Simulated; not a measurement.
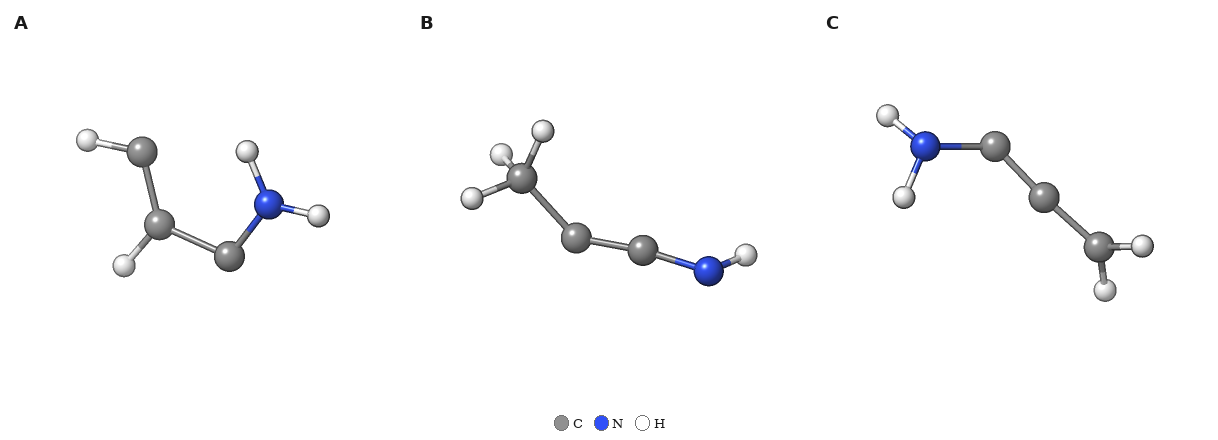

3 stationary structures of one formula. Charge −1, singlet. Geometries: PBE0-D4/def2-TZVPD. Electronic energies: B3LYP-D4/def2-TZVPPD, without zero-point energy. No frequency run is at hand to confirm each as a minimum. Each is one conformer, not always the lowest.

**Which is lowest in energy, and by how much?**

B is lowest (C1); C lies 16.8 kcal/mol above it, A lies 44.9 kcal/mol above it (Cs).

Time and hardware: 3 timed runs behind this (B3LYP-D4/def2-TZVPPD; inputs of 8 atoms) took 3.2 to 3.3 s of wall time each, on 2 threads of Arm Neoverse V2. The hosts were shared, and the program was a development build.
